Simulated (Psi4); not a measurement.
**CHFNSi: single-point calculation**

The run: single-point calculation of CHFNSi, multiplicity 2, SMILES N#C[SiH]F. Method and program: r2SCAN/def2-SVPD, UKS (Psi4 1.11).

The geometry comes from this level: PBE0-D4/def2-TZVP.

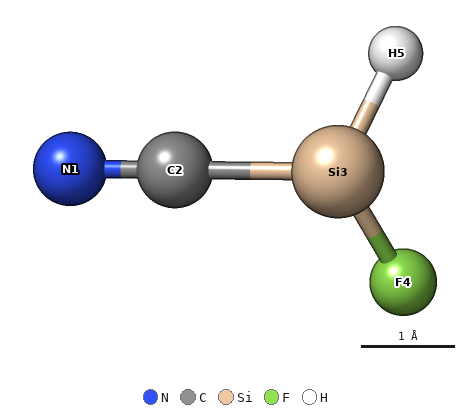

**Figure 1.** The structure as given in the input (ball-and-stick view, seen at a tilt; atoms are numbered from 1 in the order of the input). Bond lengths as drawn: C–N 1.15 Å, C–Si 1.84 Å, F–Si 1.59 Å and H–Si 1.48 Å.

Input (job.in)
```
memory 1600 MB

molecule geom {
  0 2
  N      1.347400    -1.164000     1.391300
  C      0.713800    -0.590000     0.616200
  Si    -0.146100     0.297600    -0.743500
  F     -1.590300    -0.347100    -0.917700
  H     -0.274900     1.730000    -0.387600
  symmetry c1
}

set basis def2-SVPD
set reference uks
set scf_type df
set guess sap

E, wfn = energy('r2scan', return_wfn=True)
```

Run on 1 thread of Intel Xeon (Sapphire Rapids), 16 GiB of memory available, shared host.

Run as:
```bash
psi4 job.in job.out -n 1
```

Output
```
Psi4 1.11 release

   => Loading Basis Set <=

    Name: DEF2-SVPD
    Role: ORBITAL
    Keyword: BASIS

         ---------------------------------------------------------
                                   SCF
                              UKS Reference
                        1 Threads,   1525 MiB Core
         ---------------------------------------------------------

  ==> Geometry <==

    Molecular point group: c1
    Full point group: C1

    Geometry (in Angstrom), charge = 0, multiplicity = 2:

       Center              X                  Y                   Z               Mass
    ------------   -----------------  -----------------  -----------------  -----------------
         N            1.443962547199    -0.894970836370     1.550105709956    14.003074004430
         C            0.810362547199    -0.320970836370     0.775005709956    12.000000000000
         SI          -0.049537452801     0.566629163630    -0.584694290044    27.976926534650
         F           -1.493737452801    -0.078070836370    -0.758894290044    18.998403162730
         H           -0.178337452801     1.999029163630    -0.228794290044     1.007825032230

  Running in c1 symmetry.

  Rotational constants: A =      0.72231  B =      0.11665  C =      0.10200 [cm^-1]
  Rotational constants: A =  21654.16543  B =   3497.17110  C =   3057.91413 [MHz]
  Nuclear repulsion =  130.764801251187777

  Charge       = 0
  Multiplicity = 2
  Electrons    = 37
  Nalpha       = 19
  Nbeta        = 18

  ==> Algorithm <==

  SCF Algorithm Type is DF.
  DIIS enabled.
  MOM disabled.
  Fractional occupation disabled.
  Guess Type is SAP.
  Energy threshold   = 1.00e-06
  Density threshold  = 1.00e-06
  Integral threshold = 1.00e-12

  ==> Primary Basis <==

  Basis Set: DEF2-SVPD
    Blend: DEF2-SVPD
    Number of shells: 39
    Number of basis functions: 95
    Number of Cartesian functions: 103
    Spherical Harmonics?: true
    Max angular momentum: 2

  ==> DFT Potential <==

   => LibXC <=

    Version 7.1.2

   => Composite Functional: R2SCAN <=

    r2SCAN Meta-GGA XC Functional  (0.1021/acs.jpclett.0c02405)

    Deriv               =              1
    GGA                 =           TRUE
    Meta                =           TRUE

    Exchange Hybrid     =          FALSE
    MP2 Hybrid          =          FALSE

   => Exchange Functionals <=

    1.0000   XC_MGGA_X_R2SCAN

   => Correlation Functionals <=

    1.0000   XC_MGGA_C_R2SCAN

   => LibXC Density Thresholds  <==

    XC_MGGA_C_R2SCAN:  1.00E-15
    XC_MGGA_X_R2SCAN:  1.00E-11

   => Molecular Quadrature <=

    Radial Scheme          =       TREUTLER
    Pruning Scheme         =           NONE
    Nuclear Scheme         =       TREUTLER

    Blocking Scheme        =         OCTREE
    BS radius alpha        =              1
    Pruning alpha          =              1
    Radial Points          =             75
    Spherical Points       =            302
    Total Points           =         109673
    Total Blocks           =            876
    Max Points             =            255
    Max Functions          =             94
    Weights Tolerance      =       1.00E-15

   => Loading Basis Set <=

    Name: (DEF2-SVPD AUX)
    Role: JKFIT
    Keyword: DF_BASIS_SCF

  ==> Integral Setup <==

  DFHelper Memory: AOs need 0.028 GiB; user supplied 0.475 GiB.
  SCF_SUBTYPE=INCORE selected. In-core MEM_DF algorithm will be used.
  Using in-core AOs.

  ==> MemDFJK: Density-Fitted J/K Matrices <==

    J tasked:                   Yes
    K tasked:                    No
    wK tasked:                   No
    Memory [MiB]:               486
    Algorithm:                 Core
    Schwarz Cutoff:           1E-12
    Mask sparsity (%):       0.7091
    Fitting Condition:        1E-10

   => Auxiliary Basis Set <=

  Basis Set: (DEF2-SVPD AUX)
    Blend: DEF2-UNIVERSAL-JKFIT
    Number of shells: 119
    Number of basis functions: 375
    Number of Cartesian functions: 450
    Spherical Harmonics?: true
    Max angular momentum: 4

  Cached 100.0% of DFT collocation blocks in 0.643 [GiB].

  Minimum eigenvalue in the overlap matrix is 3.7882658000E-04.
  Reciprocal condition number of the overlap matrix is 5.6781518255E-05.
    Using symmetric orthogonalization.

  ==> Pre-Iterations <==

  ==> SAP guess <==

   => Molecular Quadrature <=

    Radial Scheme          =       TREUTLER
    Pruning Scheme         =           NONE
    Nuclear Scheme         =       TREUTLER

    Blocking Scheme        =         OCTREE
    BS radius alpha        =              1
    Pruning alpha          =              1
    Radial Points          =             75
    Spherical Points       =            302
    Total Points           =         109673
    Total Blocks           =            876
    Max Points             =            254
    Max Functions          =             94
    Weights Tolerance      =       1.00E-15

   -------------------------------------------------------
    Irrep   Nso     Nmo     Nalpha   Nbeta   Ndocc  Nsocc
   -------------------------------------------------------
     A         95      95      19      18      18       1
   -------------------------------------------------------
    Total      95      95      19      18      18       1
   -------------------------------------------------------

  ==> Iterations <==

                           Total Energy        Delta E     RMS |[F,P]|

   @DF-UKS iter   1:  -481.80454536739626   -4.81805e+02   1.02894e-02 DIIS/ADIIS
   @DF-UKS iter   2:  -478.89382915545178    2.91072e+00   2.16774e-02 DIIS/ADIIS
   @DF-UKS iter   3:  -482.12179557052099   -3.22797e+00   8.12823e-03 DIIS/ADIIS
   @DF-UKS iter   4:  -482.20408686545460   -8.22913e-02   7.08908e-03 DIIS/ADIIS
   @DF-UKS iter   5:  -482.42688884094866   -2.22802e-01   1.04172e-03 DIIS/ADIIS
   @DF-UKS iter   6:  -482.42982210650365   -2.93327e-03   6.67388e-04 DIIS/ADIIS
   @DF-UKS iter   7:  -482.43132960075258   -1.50749e-03   1.34709e-04 DIIS/ADIIS
   @DF-UKS iter   8:  -482.43140093850138   -7.13377e-05   1.20666e-05 DIIS
   @DF-UKS iter   9:  -482.43140199091778   -1.05242e-06   4.36952e-06 DIIS
   @DF-UKS iter  10:  -482.43140213785540   -1.46938e-07   1.43031e-06 DIIS
   @DF-UKS iter  11:  -482.43140216266806   -2.48127e-08   5.58074e-07 DIIS
  Energy and wave function converged.

  ==> Post-Iterations <==

   Electrons on quadrature grid:
      Nalpha   =   18.9999700472 ; deviation = -2.995e-05
      Nbeta    =   17.9999707696 ; deviation = -2.923e-05
      Ntotal   =   36.9999408168 ; deviation = -5.918e-05

   @Spin Contamination Metric:   4.176348443E-03
   @S^2 Expected:                7.500000000E-01
   @S^2 Observed:                7.541763484E-01
   @S   Expected:                5.000000000E-01
   @S   Observed:                5.000000000E-01

    Orbital Energies [Eh]
    ---------------------

    Alpha Occupied:

       1A    -65.926081     2A    -24.536923     3A    -14.205913
       4A    -10.094366     5A     -5.306975     6A     -3.654529
       7A     -3.653274     8A     -3.649958     9A     -1.173515
      10A     -0.886491    11A     -0.593597    12A     -0.495364
      13A     -0.455818    14A     -0.444827    15A     -0.397545
      16A     -0.358940    17A     -0.348714    18A     -0.344075
      19A     -0.245219

    Alpha Virtual:

      20A     -0.086962    21A     -0.054261    22A      0.009641
      23A      0.025987    24A      0.029099    25A      0.087899
      26A      0.099652    27A      0.122868    28A      0.143724
      29A      0.153996    30A      0.173512    31A      0.184968
      32A      0.207768    33A      0.230103    34A      0.247203
      35A      0.250727    36A      0.268218    37A      0.275012
      38A      0.279736    39A      0.299034    40A      0.307634
      41A      0.339963    42A      0.379077    43A      0.384679
      44A      0.407673    45A      0.443283    46A      0.453605
      47A      0.469155    48A      0.481519    49A      0.517981
      50A      0.543312    51A      0.577417    52A      0.613087
      53A      0.631693    54A      0.645995    55A      0.666572
      56A      0.682820    57A      0.690643    58A      0.724630
      59A      0.729317    60A      0.802954    61A      0.830199
      62A      0.854259    63A      0.887701    64A      0.914389
      65A      0.948566    66A      0.988612    67A      1.012087
      68A      1.050902    69A      1.130008    70A      1.196219
      71A      1.243891    72A      1.260536    73A      1.423111
      74A      1.460326    75A      1.548980    76A      1.694939
      77A      1.728267    78A      1.740092    79A      1.784739
      80A      1.793468    81A      1.831804    82A      1.851059
      83A      2.083983    84A      2.162351    85A      2.445124
      86A      2.446265    87A      2.734035    88A      2.914159
      89A      2.920372    90A      3.297841    91A      3.302937
      92A      3.313535    93A      3.360520    94A      3.506410
      95A      3.557739

    Beta Occupied:

       1A    -65.922676     2A    -24.534084     3A    -14.203355
       4A    -10.094512     5A     -5.303953     6A     -3.650668
       7A     -3.647407     8A     -3.645553     9A     -1.169063
      10A     -0.882444    11A     -0.579760    12A     -0.490559
      13A     -0.450103    14A     -0.434720    15A     -0.389228
      16A     -0.350387    17A     -0.347114    18A     -0.339464

    Beta Virtual:

      19A     -0.151822    20A     -0.075838    21A     -0.030929
      22A      0.034016    23A      0.038480    24A      0.044271
      25A      0.101304    26A      0.109280    27A      0.131248
      28A      0.152631    29A      0.163846    30A      0.180516
      31A      0.198195    32A      0.219166    33A      0.232725
      34A      0.257985    35A      0.262283    36A      0.274727
      37A      0.282087    38A      0.288977    39A      0.306658
      40A      0.314307    41A      0.347093    42A      0.389137
      43A      0.394395    44A      0.414683    45A      0.450274
      46A      0.460882    47A      0.480868    48A      0.503944
      49A      0.530354    50A      0.553276    51A      0.585800
      52A      0.622160    53A      0.644201    54A      0.665547
      55A      0.674382    56A      0.689719    57A      0.693790
      58A      0.739570    59A      0.741931    60A      0.820794
      61A      0.841681    62A      0.865223    63A      0.901991
      64A      0.927119    65A      0.957639    66A      1.004307
      67A      1.021461    68A      1.063896    69A      1.133940
      70A      1.202662    71A      1.252300    72A      1.270188
      73A      1.433886    74A      1.467134    75A      1.556727
      76A      1.702072    77A      1.734237    78A      1.745016
      79A      1.785651    80A      1.796871    81A      1.838023
      82A      1.856703    83A      2.093275    84A      2.173114
      85A      2.455274    86A      2.456388    87A      2.738900
      88A      2.917781    89A      2.926684    90A      3.306311
      91A      3.310163    92A      3.321890    93A      3.365018
      94A      3.511449    95A      3.565622

    Final Occupation by Irrep:
              A
    DOCC [    18 ]
    SOCC [     1 ]
    NA   [    19 ]
    NB   [    18 ]

  @DF-UKS Final Energy:  -482.43140216266806

   => Energetics <=

    Nuclear Repulsion Energy =            130.7648012511877766
    One-Electron Energy =                -924.9890798050894318
    Two-Electron Energy =                 355.6668933970912576
    DFT Exchange-Correlation Energy =     -43.8740170058577164
    Empirical Dispersion Energy =           0.0000000000000000
    VV10 Nonlocal Energy =                  0.0000000000000000
    Total Energy =                       -482.4314021626680642

  UHF NO Occupations:
  HONO-2 :   17  A 1.9996520
  HONO-1 :   18  A 1.9985775
  HONO-0 :   19  A 1.0000000
  LUNO+0 :   20  A 0.0014225
  LUNO+1 :   21  A 0.0003480
  LUNO+2 :   22  A 0.0001682
  LUNO+3 :   23  A 0.0000888

Computation Completed

Properties will be evaluated at   0.000000,   0.000000,   0.000000 [a0]

Properties computed using the SCF density matrix

 Multipole Moments:

 ------------------------------------------------------------------------------------
     Multipole            Electronic (a.u.)      Nuclear  (a.u.)        Total (a.u.)
 ------------------------------------------------------------------------------------

 L = 1.  Multiply by 2.5417464519 to convert [e a0] to [Debye]
 Dipole X            :         -1.4781467            1.2366637           -0.2414830
 Dipole Y            :         -1.1386333            1.9626300            0.8239966
 Dipole Z            :         -1.2923599            0.4841691           -0.8081908
 Magnitude           :                                                    1.1791763

 ------------------------------------------------------------------------------------

	total time  =         14 seconds =       0.23 minutes

    Psi4 run time: 0:00:13.56
```

Summary

- outcome: converged
- total energy: −482.431402 hartree
- basis functions: 95
- ⟨S²⟩: 0.754
- dipole moment: 3.00 D
- wall time: 15 s
- peak memory: 0.89 GiB
